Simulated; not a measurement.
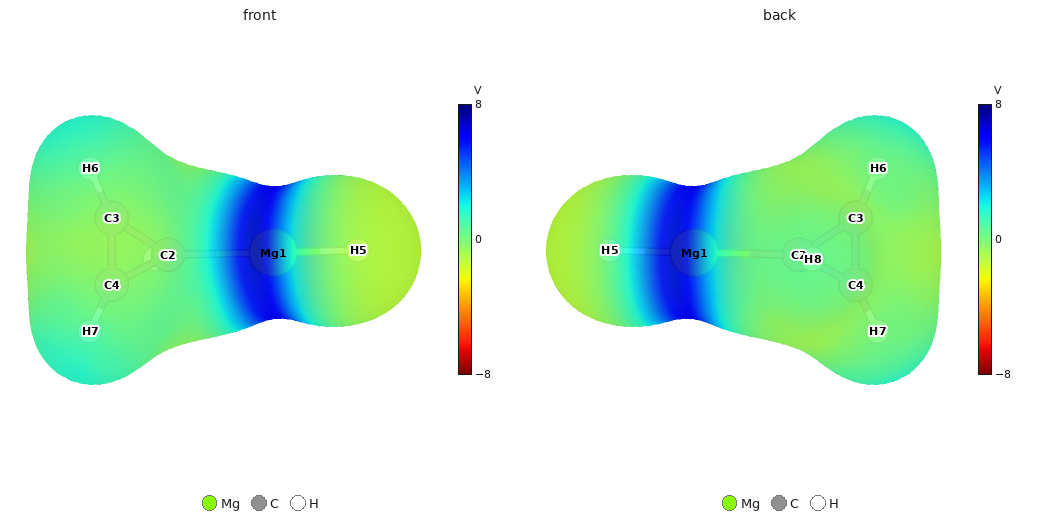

Figure. C$_{3}$H$_{4}$Mg. The molecular electrostatic potential painted on the density surface at 0.004 e/bohr³, seen from the front and from behind; the colour scale runs from red (negative) to blue (positive).

Geometry: PBE0-D4/def2-TZVP.

Level of theory: RKS PBE0-D4/def2-TZVPP.

```xyz
8

Mg   -0.7768    1.9279   -0.9804
C    -0.3909    0.3806    0.3661
C     1.0380   -0.0770    0.6909
C     0.3717   -0.8859   -0.0478
H    -1.0193    3.1754   -2.1282
H     1.9538    0.1726    1.2001
H     0.3243   -1.8056   -0.6066
H    -1.0938    0.2056    1.1916
```

Where is the surface potential most negative and most positive?

Answer. The most negative region (about −1.2 V) lies over H5, the most positive (about +6.7 V) over Mg1.

The PBE0-D4/def2-TZVPP run behind this (8 atoms in its input) took 2.6 s (wall time) on 2 threads of Arm Neoverse V2. The host was shared, and the program was a development build.
